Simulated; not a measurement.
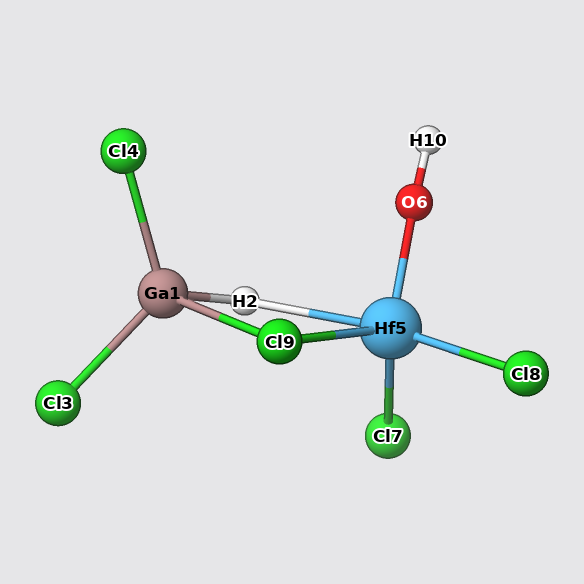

Charge 0, singlet. The geometry was computed by an optimisation with PBE0-D4/def2-TZVP.

Give the bond lengths.

| bond | length (Å) |
| --- | --- |
| Ga1–H2 | 1.613 |
| Ga1–Cl3 | 2.129 |
| Ga1–Cl4 | 2.135 |
| Ga1–Cl9 | 2.416 |
| H2–Hf5 | 2.247 |
| Hf5–O6 | 1.873 |
| Hf5–Cl7 | 2.333 |
| Hf5–Cl8 | 2.335 |
| Hf5–Cl9 | 2.487 |
| O6–H10 | 0.954 |

The PBE0-D4/def2-TZVP run behind this (10 atoms in its input) took 77 s of wall time on one NVIDIA H100 GPU, with 4 threads of AMD EPYC 7R13. The host and GPU were shared with other jobs. The program was a development build.
